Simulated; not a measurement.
# A hypothetical structure for SrAl4Si2Rh, part 2 of 2

This structure for SrAl4Si2Rh is made up. Its elements were placed in a known structure type with a cell scaled to their sizes. What cell does the guess relax to, and how far off was it?

DFT, r2SCAN, plane-wave PAW, files of the set soft_1, scalar-relativistic, no spin, cell and ions relaxed at zero pressure; PAW set soft_1 (the session's first sound run).

So far: Starting point; Relaxing cell and atoms.

## (2) Relaxing cell and atoms (continued)

Step by step:

| step | energy less that of the first step (eV) | largest force component (eV/Å) | pressure (GPa) | volume (Å³) |
| --- | --- | --- | --- | --- |
| 1 | 0.0000 | 0.4175 | -4.83 | 154.56 |
| 2 | -0.1521 | 0.3097 | 1.38 | 145.59 |
| 3 | -0.1794 | 0.0421 | -0.12 | 147.06 |
| 4 | -0.1805 | 0.0214 | -0.05 | 147.03 |
| 5 | -0.1805 | 0.0012 | 0.02 | 146.94 |
| 6* | -0.1799 | 0.0012 | 0.02 | 146.94 |

Relaxation steps marked * repeat the geometry before them on a plane-wave basis chosen anew for their cell, so energy and pressure can jump there.

The run keeps the 16 symmetry operations that it works with, so distortions that break them were not tested.

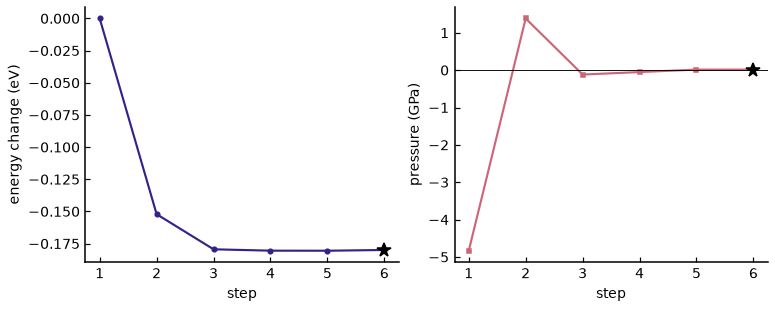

Energy and pressure along the relaxation. Stars mark steps on a basis chosen anew.

| conventional cell, symmetrised | before | after | change |
| --- | --- | --- | --- |
| a (Å) | 4.242 | 4.210 | -0.8 % |
| b (Å) | 4.242 | 4.210 | -0.8 % |
| c (Å) | 8.589 | 8.290 | -3.5 % |
| volume (Å³/atom) | 19.32 | 18.37 | -4.9 % |

The atoms that moved most (Å, as changes of fractional coordinates times the final cell):

| atom | dx | dy | dz | length |
| --- | --- | --- | --- | --- |
| Al6 | 0.000 | 0.000 | 0.028 | 0.028 |
| Al5 | 0.000 | 0.000 | 0.028 | 0.028 |
| Al8 | 0.000 | 0.000 | -0.028 | 0.028 |
| Al7 | 0.000 | 0.000 | -0.028 | 0.028 |
| Si3 | 0.000 | 0.000 | 0.013 | 0.013 |
| Si4 | 0.000 | 0.000 | -0.013 | 0.013 |

This step gave:

* free energy: -13414.8768 eV
* energy at zero smearing: -13414.8678 eV
* smearing term TS: 0.01799 eV
* Fermi energy: 9.479 eV
* electrons: 47
* symmetry operations: 16
* pressure: 0.01519 GPa

The shortest distance of each pair, which need not be the same contact before and after:

| pair | guess (Å) | relaxed (Å) |
| --- | --- | --- |
| Si–Si | 2.462 | 2.401 |
| Al–Rh | 2.571 | 2.514 |
| Al–Si | 2.664 | 2.627 |
| Al–Al | 2.905 | 2.747 |
| Si–Sr | 3.242 | 3.210 |

The relaxation ends with a largest force component of 0.0012 eV/Å and a pressure of 0.02 GPa.

## (3) Bands of the relaxed cell

With the geometry fixed, one more self-consistent run, with a narrower smearing and the mesh shown in its input, gives the bands, and its pressure, and its forces where symmetry allows any, show how far the geometry depends on these settings.

This step: DFT, r2SCAN, plane-wave PAW, files of the set soft_1, scalar-relativistic, no spin, bands and density of states at the relaxed cell; PAW set soft_1.

input.yaml

```yaml
crystal:
  lattice:
    - [4.2100343588, 0.0, 0.0]
    - [0.0, 4.2100343588, 0.0]
    - [0.0, 0.0, 8.2902736349]
  atoms:
    - { symbol: Rh, position: [0.0, 0.0, 0.0] }
    - { symbol: Sr, position: [0.0, 0.0, 0.5] }
    - { symbol: Si, position: [0.5, 0.5, 0.6448112353] }
    - { symbol: Si, position: [0.5, 0.5, 0.3551887647] }
    - { symbol: Al, position: [0.5, 0.0, 0.8343060851] }
    - { symbol: Al, position: [0.0, 0.5, 0.8343060851] }
    - { symbol: Al, position: [0.5, 0.0, 0.1656939149] }
    - { symbol: Al, position: [0.0, 0.5, 0.1656939149] }
kpoints:
  mp_grid: { grid: [8, 8, 4] }
  band_path:
    path:
      - [[0.0, 0.0, 0.0], [0.0, 0.5, 0.0], [0.5, 0.5, 0.0], [0.0, 0.0, 0.0], [0.0, 0.0, 0.5], [0.0, 0.5, 0.5], [0.5, 0.5, 0.5], [0.0, 0.0, 0.5]]
      - [[0.0, 0.5, 0.0], [0.0, 0.5, 0.5]]
      - [[0.5, 0.5, 0.0], [0.5, 0.5, 0.5]]
    npoints: 8
scf:
  occupations: { method: fermi_dirac, width: 0.03 }
  n_extra_bands: 12
hamiltonian:
  xc: r2scan
  pseudopotentials: { kind: paw, paw: { folder: soft_1 } }
output:
  forces: true
  stress: true
  write_bands: true
  dos: { projected: true }
  write_density: true
  write_potential: true
  elf: true
  volumetric_format: npy
```

Run with:

```sh
$ dft run input.yaml --threads 4 --pin off --max-ram 10240MiB --backend cpu --events-out ev --progress --plain --runs-dir out
```

Numbers of over 12 decimals in the logs are rounded to 6 here.

Log:

```text
[...]
Crystal: 8 atoms, lattice volume = 146.940 Å³
Basis set: ecut = 500 eV, 3719 PW (Γ), exchange–correlation on 128×128×256 points (64 copies of the dense FFT grid, shifted against one another)
Bands: 36, of which v1, the nominal top of the filled ones, is band 24 counted from 1 (23 counted from 0)
Symmetry: 16 space group operations
[...]
k-points: 45 of 256
[...]
SCF iter   1: F=—  HF=-13424.211588 eV  |F-HF|=—  |Δ(HF+E_count)|=         —  Δρ=1.68e-1  dr2=1.36e2  dr2_τ=2.73e0  ethr=3.10e-3  ⟨swp⟩=9.7  Hψ=10310  notcnv=0  defer=9
[...]
SCF iter  11: F=-13414.871577 eV  HF=-13414.871577 eV  |F-HF|=3.64e-8  |Δ(HF+E_count)|=  4.69e-10  Δρ=4.26e-6  dr2=4.33e-8  dr2_τ=2.92e-9  ethr=2.13e-10  ⟨swp⟩=20.3  Hψ=15244  notcnv=0
SCF 1 converged in 11 iterations: F = -13414.871577 eV  dr2 = 4.33e-8
[...]
NSCF: frozen V_eff on 75 k-points
SCF converged after 11 iterations
Free energy (F): -13414.871577 eV
[...]
Internal energy: -13414.864488 eV  (E = F + TS)
E sigma→0 (E₀):  -13414.868032 eV
Entropy (-TS):   -0.007089 eV (-0.886 meV/atom)
Fermi energy:    9.546587 eV
[...]
--- Forces (eV/Å), atoms counted from 1 ---
  atom   1  Rh    -0.00000000     0.00000000     0.00000000
  atom   2  Sr    -0.00000000     0.00000000     0.00000000
  atom   3  Si     0.00000000     0.00000000    -0.04746618
  atom   4  Si     0.00000000     0.00000000     0.04746618
  atom   5  Al     0.00000000     0.00000000    -0.01168419
  atom   6  Al     0.00000000     0.00000000    -0.01168419
  atom   7  Al     0.00000000     0.00000000     0.01168419
  atom   8  Al     0.00000000     0.00000000     0.01168419
  max |Σ_I F_I| component: 2.08e-17 eV/Å
--- Stress (GPa, compression-positive) ---
       -0.252354       0.000000       0.000000
        0.000000      -0.252354       0.000000
        0.000000       0.000000       0.292123
  P = ⅓ Tr σ = -0.0709 GPa (-0.709 kbar)
--- Band table (eV; the first three rows and the last of 45) ---
  k-point 0: bands = [... 20 lower, 8.3850, 8.3850, 8.5581, 9.7715, 10.0396, 10.0396, 10.5429, 11.1329, ... 8 higher]
  k-point 1: bands = [... 20 lower, 8.0812, 8.4352, 8.7111, 9.9776, 10.5307, 10.5307, 10.5330, 11.1147, ... 8 higher]
  k-point 2: bands = [... 20 lower, 7.8104, 8.3363, 9.5478, 10.1657, 10.8668, 11.0310, 11.1015, 11.1015, ... 8 higher]
  k-point 44: bands = [... 20 lower, 6.5482, 7.0303, 7.0303, 7.1632, 10.3044, 11.3201, 11.3201, 13.1370, ... 8 higher]
```

It took 14 s on 4 threads of Arm Neoverse V2, shared host; peak memory 0.83 GiB.

This step gave:

| Item | Value |
| --- | --- |
| free energy | -13414.8716 eV |
| energy at zero smearing | -13414.8680 eV |
| smearing term TS | 0.007089 eV |
| Fermi energy | 9.547 eV |
| pressure | -0.07086 GPa |

From bands.tsv, the bands that come nearest the Fermi level along the path, at its corners, in eV from the Fermi level:

```
point  band 20  band 21  band 22  band 23  band 24  band 25  band 26  band 27
    Γ    -2.29    -1.16    -1.16    -0.99     0.22     0.49     0.49     1.00
    X    -2.26    -2.17    -0.98     0.46     0.46     0.53     0.94     1.70
    M    -2.75    -2.75    -2.53    -2.51    -2.39     1.02     1.94     2.65
    Γ    -2.29    -1.16    -1.16    -0.99     0.22     0.49     0.49     1.00
    Z    -1.74    -1.74    -1.21     0.00     0.62     1.32     1.48     1.55
    R    -2.55    -2.07    -1.86    -0.56     0.19     0.56     1.44     2.61
    A    -3.04    -3.00    -2.52    -2.52    -2.38     0.76     1.77     1.77
    Z    -1.74    -1.74    -1.21     0.00     0.62     1.32     1.48     1.55
    X    -2.26    -2.17    -0.98     0.46     0.46     0.53     0.94     1.70
    R    -2.55    -2.07    -1.86    -0.56     0.19     0.56     1.44     2.61
    M    -2.75    -2.75    -2.53    -2.51    -2.39     1.02     1.94     2.65
    A    -3.04    -3.00    -2.52    -2.52    -2.38     0.76     1.77     1.77
```

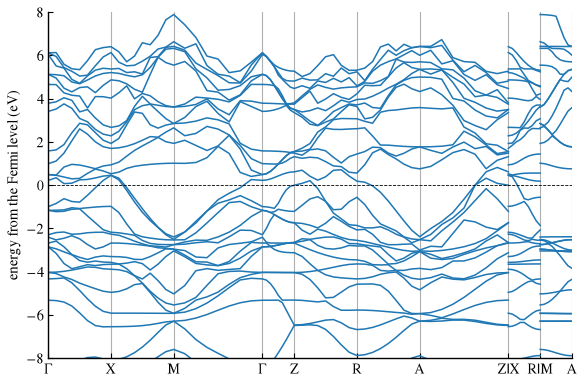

Bands along the path. 9 bands lie wholly below the window drawn.

States per cell as run, both spins, in windows of 1 eV, from dos.tsv (zero at the Fermi level):

```csv
from,to,total
-8,-7,1.47
-7,-6,2.08
-6,-5,2.84
-5,-4,3.91
-4,-3,5.83
-3,-2,5.58
-2,-1,3.21
-1,0,2.00
0,1,1.82
1,2,3.71
2,3,3.42
3,4,4.56
4,5,5.00
```

Below -8 eV lie 20.0 more states.

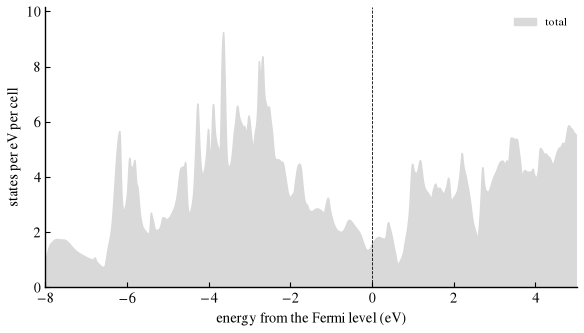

Total density of states, smoothed over about 0.04 eV.

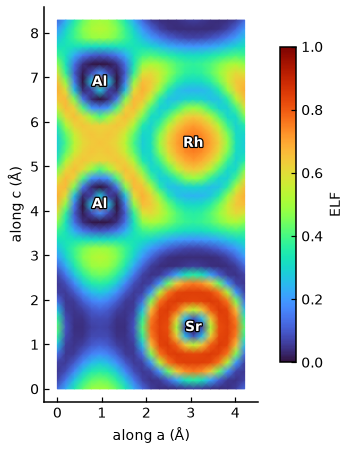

ELF in the ac plane at fractional y = 0.000, with atoms of Rh and Sr and Al within 0.2 Å of it. It is the smooth field of the valence electrons, not physical close to the nuclei. The map starts off the cell's origin, so that atoms lie inside it.

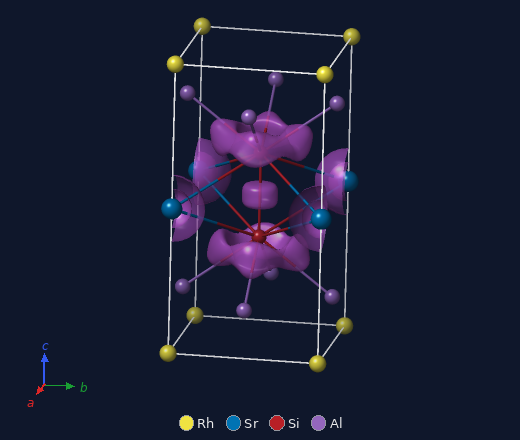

Surface of ELF = 0.79.

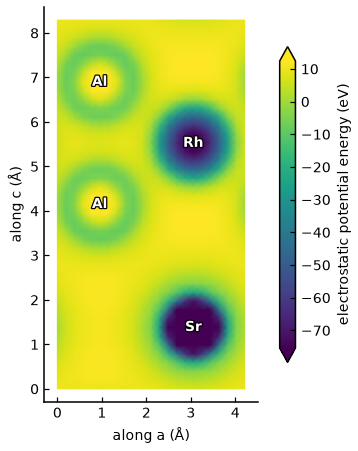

Electrostatic potential energy in the ac plane at fractional y = 0.000, with atoms of Rh and Sr and Al within 0.2 Å of it. With pseudopotentials it is smooth inside the atoms' cores, unlike the true potential. The map starts off the cell's origin, so that atoms lie inside it.

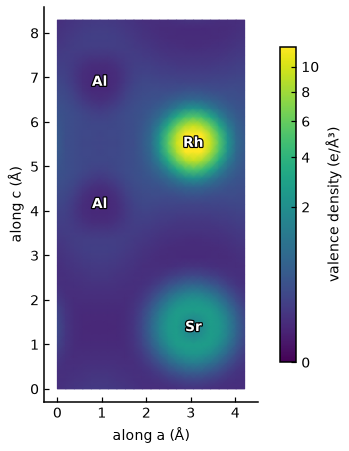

Valence density in the ac plane at fractional y = 0.000, with atoms of Rh and Sr and Al within 0.2 Å of it. It is the smooth field of the valence electrons, not physical close to the nuclei. The map starts off the cell's origin, so that atoms lie inside it. The colour scale is stretched toward low values.

## (4) Results

* space group, relaxed: P4/mmm
* conventional cell: a = 4.210, b = 4.210, c = 8.290 Å; α = 90.0°, β = 90.0°, γ = 90.0°
* volume per atom: 18.37 Å³ (guess 19.32)

What this shows: SrAl4Si2Rh relaxes to P4/mmm with a = 4.210, b = 4.210 and c = 8.290 Å. The guessed volume was 5 % too large. The space group P4/mmm was held in the relaxation, so the end point is a stationary structure within it and may be a saddle against distortions or other arrangements. Bands cross the Fermi level, so it is a metal or semimetal at this level. The electron count is odd, which forces that without spin polarisation or a larger cell. On the 8×8×4 mesh with the narrower smearing (relaxed on 6×6×3) the largest force component is 0.047 eV/Å and the largest stress component is 0.292 GPa, against the relaxation's thresholds of 0.015 eV/Å and 0.05 GPa. The cutoff wasn't tested. No dispersion term is used, so weakly bound directions may come out too long. The runs have no spin, and magnetism wasn't tested. Nothing here tests whether the compound is stable against decomposition.

[Logs are printed without paths, hosts, clocks, repeated set-up lines and the standing remarks that a program may print on its own settings, such as how far it seeks lower states.]

[Hosts, paths, dates, database ids (printed as entryN), source tags and the programs' standing remarks are cut or masked in the printed files.]
